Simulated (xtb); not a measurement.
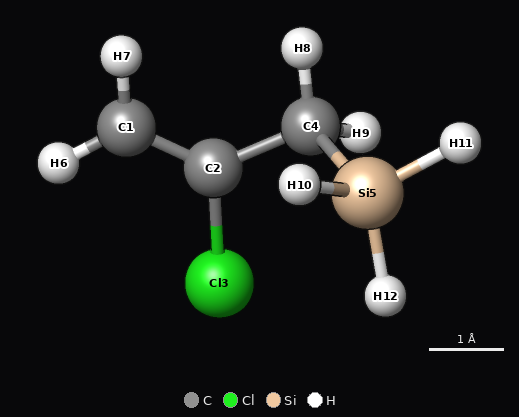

Fig. 1: The structure (ball-and-stick view, seen at a tilt; atoms are numbered from 1 in the order of the input). Bond lengths as drawn: C–C 1.32 to 1.48 Å, C–Cl 1.74 Å, C–H 1.07 to 1.09 Å, C–Si 1.92 Å and H–Si 1.46 Å.

**Energy and gradient calculation of C3H7ClSi**

System: C3H7ClSi, SMILES C=C(Cl)C[SiH3].
Method: GFN2-xTB (xtb 6.7.1).

The geometry was optimised with GFN2-xTB.

### Input (coord)
```
$coord
     -0.134850856253      3.758381802962      0.947792137806  c
      0.190748955020      1.346448761057      1.510552577720  c
      2.602965455843      0.474302360020      3.566442320484  cl
     -1.260749681305     -0.817004192721      0.488702073089  c
      0.665958383579     -2.688777919163     -1.942279408152  si
      1.030845600983      5.227247022372      1.728494691673  h
     -1.615092226934      4.327208263736     -0.324163619418  h
     -2.989735701770     -0.113742615441     -0.381705779913  h
     -1.798641325419     -2.079700291934      2.025540741203  h
      1.396432017053     -0.963703631775     -3.975246773024  h
     -0.982430817670     -4.690167960492     -2.907041286557  h
      2.894531299612     -3.780491598620     -0.737068777649  h
$end
```

### File .CHRG
```
0
```

### File .UHF
```
0
```

Launched with:
```bash
xtb coord --grad --gfn2 --acc 0.0001 > coord.out 2> xtb.err
```

### Output
```
* xtb version 6.7.1
   ID    Z sym.   atoms
    1    6 c      1, 2, 4
    2   17 cl     3
    3   14 si     5
    4    1 h      6-12

           -------------------------------------------------
          |                Calculation Setup                |
           -------------------------------------------------

          program call               : xtb coord --grad --gfn2 --acc 0.0001
          coordinate file            : coord
          omp threads                :                     1

           -------------------------------------------------
          |                 G F N 2 - x T B                 |
           -------------------------------------------------

      * Hamiltonian:
        H0-scaling (s, p, d)           1.850000    2.230000    2.230000
        zeta-weighting                 0.500000
      * Dispersion:
        s8                             2.700000
        a1                             0.520000
        a2                             5.000000
        s9                             5.000000
      * Repulsion:
        kExp                           1.500000    1.000000
        rExp                           1.000000
      * Coulomb:
        alpha                          2.000000
        third order                    shell-resolved
        anisotropic                    true
        a3                             3.000000
        a5                             4.000000
        cn-shift                       1.200000
        cn-exp                         4.000000
        max-rad                        5.000000

          ...................................................
          :                      SETUP                      :
          :.................................................:
          :  # basis functions                  39          :
          :  # atomic orbitals                  37          :
          :  # shells                           19          :
          :  # electrons                        30          :
          :  max. iterations                   250          :
          :  Hamiltonian                  GFN2-xTB          :
          :  restarted?                      false          :
          :  GBSA solvation                  false          :
          :  PC potential                    false          :
          :  electronic temp.          300.0000000     K    :
          :  accuracy                    0.0001000          :
          :  -> integral cutoff          0.6500000E+02      :
          :  -> integral neglect         0.1000000E-11      :
          :  -> SCF convergence          0.1000000E-09 Eh   :
          :  -> wf. convergence          0.1000000E-07 e    :
          :  Broyden damping             0.4000000          :
          :  net charge                          0          :
          :  unpaired electrons                  0          :
          ...................................................

 iter      E             dE          RMSdq      gap      omega  full diag
   1    -16.3277869 -0.163278E+02  0.553E+00    5.01       0.0  T
   2    -16.4162981 -0.885112E-01  0.283E+00    4.47       1.0  T
   3    -16.4122389  0.405916E-02  0.201E+00    4.71       1.0  T
   4    -16.4293994 -0.171606E-01  0.108E+00    4.57       1.0  T
   5    -16.4304814 -0.108195E-02  0.387E-01    4.58       1.0  T
   6    -16.4305989 -0.117544E-03  0.301E-01    4.58       1.0  T
   7    -16.4307156 -0.116698E-03  0.699E-02    4.57       1.0  T
   8    -16.4307177 -0.205918E-05  0.272E-02    4.57       1.1  T
   9    -16.4307190 -0.130001E-05  0.872E-03    4.57       3.3  T
  10    -16.4307192 -0.178803E-06  0.564E-03    4.57       5.1  T
  11    -16.4307193 -0.106600E-06  0.262E-03    4.57      11.0  T
  12    -16.4307193 -0.146717E-07  0.750E-04    4.57      38.5  T
  13    -16.4307193 -0.110612E-08  0.426E-04    4.57      67.7  T
  14    -16.4307193 -0.386652E-09  0.294E-04    4.57      98.1  T
  15    -16.4307193 -0.265011E-09  0.162E-04    4.57     177.8  T
  16    -16.4307193 -0.102109E-09  0.466E-05    4.57     618.8  T
  17    -16.4307193 -0.142464E-11  0.467E-05    4.57     618.0  T
  18    -16.4307193 -0.771294E-11  0.103E-05    4.57    2793.4  T
  19    -16.4307193 -0.351719E-12  0.137E-06    4.57   21051.8  T
  20    -16.4307193 -0.177636E-13  0.574E-07    4.57   50320.3  T
  21    -16.4307193 -0.106581E-13  0.740E-07    4.57   39024.8  T
  22    -16.4307193  0.213163E-13  0.695E-08    4.57  100000.0  T
  23    -16.4307193 -0.319744E-13  0.257E-08    4.57  100000.0  T

   *** convergence criteria satisfied after 23 iterations ***

         #    Occupation            Energy/Eh            Energy/eV
      -------------------------------------------------------------
         1        2.0000           -1.0493095             -28.5532
       ...           ...                  ...                  ...
         9        2.0000           -0.4605598             -12.5325
        10        2.0000           -0.4523834             -12.3100
        11        2.0000           -0.4364384             -11.8761
        12        2.0000           -0.4349845             -11.8365
        13        2.0000           -0.4184669             -11.3871
        14        2.0000           -0.4121963             -11.2164
        15        2.0000           -0.3869317             -10.5289 (HOMO)
        16                         -0.2190570              -5.9608 (LUMO)
        17                         -0.1868127              -5.0834
        18                         -0.1824183              -4.9639
        19                         -0.1753444              -4.7714
        20                         -0.1351393              -3.6773
       ...                                ...                  ...
        37                          0.6878555              18.7175
      -------------------------------------------------------------
                  HL-Gap            0.1678746 Eh            4.5681 eV
             Fermi-level           -0.3029943 Eh           -8.2449 eV

 SCC (total)                   0 d,  0 h,  0 min,  0.021 sec
 SCC setup                      ...        0 min,  0.000 sec (  0.658%)
 Dispersion                     ...        0 min,  0.000 sec (  0.391%)
 classical contributions        ...        0 min,  0.000 sec (  0.124%)
 integral evaluation            ...        0 min,  0.002 sec ( 11.708%)
 iterations                     ...        0 min,  0.013 sec ( 62.807%)
 molecular gradient             ...        0 min,  0.005 sec ( 23.551%)
 printout                       ...        0 min,  0.000 sec (  0.700%)

         :::::::::::::::::::::::::::::::::::::::::::::::::::::
         ::                     SUMMARY                     ::
         :::::::::::::::::::::::::::::::::::::::::::::::::::::
         :: total energy             -16.245128818437 Eh    ::
         :: gradient norm              0.000027782459 Eh/a0 ::
         :: HOMO-LUMO gap              4.568101640824 eV    ::
         ::.................................................::
         :: SCC energy               -16.430706020001 Eh    ::
         :: -> isotropic ES            0.018450001729 Eh    ::
         :: -> anisotropic ES          0.002871640150 Eh    ::
         :: -> anisotropic XC          0.007520202810 Eh    ::
         :: -> dispersion             -0.008525334000 Eh    ::
         :: repulsion energy           0.185577201563 Eh    ::
         :: add. restraining           0.000000000000 Eh    ::
         :: total charge              -0.000000000000 e     ::
         :::::::::::::::::::::::::::::::::::::::::::::::::::::

           -------------------------------------------------
          |                Property Printout                |
           -------------------------------------------------

    * Orbital Energies and Occupations

         #    Occupation            Energy/Eh            Energy/eV
      -------------------------------------------------------------
         1        2.0000           -1.0493095             -28.5532
       ...           ...                  ...                  ...
         3        2.0000           -0.6339105             -17.2496
         4        2.0000           -0.5932011             -16.1418
         5        2.0000           -0.5500598             -14.9679
         6        2.0000           -0.5176338             -14.0855
         7        2.0000           -0.4992012             -13.5840
         8        2.0000           -0.4799369             -13.0597
         9        2.0000           -0.4605598             -12.5325
        10        2.0000           -0.4523834             -12.3100
        11        2.0000           -0.4364384             -11.8761
        12        2.0000           -0.4349845             -11.8365
        13        2.0000           -0.4184669             -11.3871
        14        2.0000           -0.4121963             -11.2164
        15        2.0000           -0.3869317             -10.5289 (HOMO)
        16                         -0.2190570              -5.9608 (LUMO)
        17                         -0.1868127              -5.0834
        18                         -0.1824183              -4.9639
        19                         -0.1753444              -4.7714
        20                         -0.1351393              -3.6773
        21                         -0.0894181              -2.4332
        22                         -0.0814363              -2.2160
        23                          0.0224017               0.6096
        24                          0.0264668               0.7202
        25                          0.0267156               0.7270
        26                          0.0370397               1.0079
       ...                                ...                  ...
        37                          0.6878555              18.7175
      -------------------------------------------------------------
                  HL-Gap            0.1678746 Eh            4.5681 eV
             Fermi-level           -0.3029943 Eh           -8.2449 eV

     #   Z          covCN         q      C6AA      α(0)
     1   6 c        2.894    -0.119    31.020     9.132
     2   6 c        2.873     0.093    25.928     8.347
     3  17 cl       0.984    -0.199   105.442    15.710
     4   6 c        3.739    -0.162    23.734     6.951
     5  14 si       3.652     0.457    98.578    19.035
     6   1 h        0.926     0.055     2.255     2.348
     7   1 h        0.926     0.050     2.326     2.385
     8   1 h        0.925     0.036     2.498     2.472
     9   1 h        0.925     0.044     2.392     2.419
    10   1 h        0.918    -0.087     5.132     3.543
    11   1 h        0.918    -0.092     5.277     3.593
    12   1 h        0.919    -0.076     4.791     3.423

 Mol. C6AA /au·bohr⁶  :       2343.398153
 Mol. C8AA /au·bohr⁸  :      76757.958217
 Mol. α(0) /au        :         79.356729

Wiberg/Mayer (AO) data.
largest (>0.10) Wiberg bond orders for each atom

 ---------------------------------------------------------------------------
     #   Z sym  total        # sym  WBO       # sym  WBO       # sym  WBO
 ---------------------------------------------------------------------------
     1   6 c    3.984 --     2 c    1.883     6 h    0.973     7 h    0.968
     2   6 c    3.911 --     1 c    1.883     4 c    1.061     3 cl   0.955
     3  17 cl   1.090 --     2 c    0.955
     4   6 c    3.974 --     2 c    1.061     8 h    0.975     9 h    0.970
                             5 si   0.837
     5  14 si   3.588 --    12 h    0.902    10 h    0.900    11 h    0.896
                             4 c    0.837
     6   1 h    0.997 --     1 c    0.973
     7   1 h    0.998 --     1 c    0.968
     8   1 h    0.999 --     4 c    0.975
     9   1 h    0.998 --     4 c    0.970
    10   1 h    0.992 --     5 si   0.900
    11   1 h    0.991 --     5 si   0.896
    12   1 h    0.994 --     5 si   0.902
 ---------------------------------------------------------------------------

Topologies differ in total number of bonds
Writing topology from bond orders to xtbtopo.mol

molecular dipole:
                 x           y           z       tot (Debye)
 q only:       -0.440      -0.304      -0.826
   full:       -0.468      -0.076      -0.495       1.742
molecular quadrupole (traceless):
                xx          xy          yy          xz          yz          zz
 q only:       -0.896      -0.735       3.198      -2.868       0.493      -2.302
  q+dip:       -0.115       0.359       3.035      -1.237      -1.340      -2.920
   full:        0.051      -0.225       2.156      -1.789      -0.555      -2.206

           -------------------------------------------------
          | TOTAL ENERGY              -16.245128818437 Eh   |
          | GRADIENT NORM               0.000027782459 Eh/α |
          | HOMO-LUMO GAP               4.568101640824 eV   |
           -------------------------------------------------

------------------------------------------------------------------------
------------------------------------------------------------------------
 total:
 *  cpu-time:     0 d,  0 h,  0 min,  0.039 sec
 * ratio c/w:     1.000 speedup
 SCF:
 *  cpu-time:     0 d,  0 h,  0 min,  0.021 sec
 * ratio c/w:     1.000 speedup
```

### Standard error
```
normal termination of xtb
```

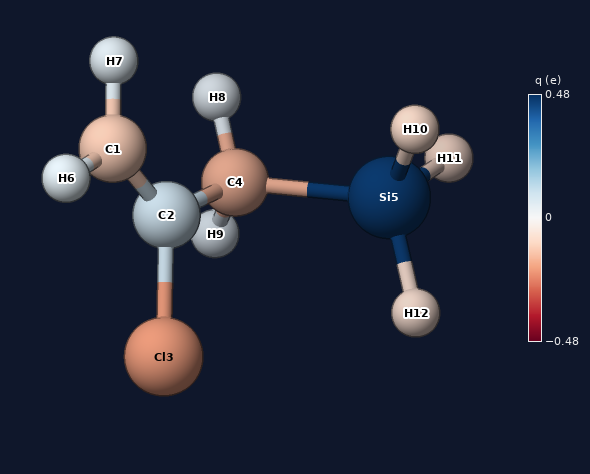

Fig. 2: Mulliken charges, as the colour of each atom (ball-and-stick view, seen at a tilt; atoms are numbered from 1 in the order of the input). By element: C −0.16 to +0.09, Cl −0.20, Si +0.46 and H −0.09 to +0.06 e.

### Summary

```csv
quantity,value
outcome,converged
electrons treated,30
total energy,−16.245129 hartree
dispersion energy,−0.008525 hartree
basis functions,39
largest force,0.001 eV/Å
HOMO,−10.53 eV
LUMO,−5.96 eV
dipole moment,1.74 D
hardware,"1 thread of Intel Xeon @ 2.70GHz, 189 GiB of memory available, shared host"
peak memory,0.071 GiB
```
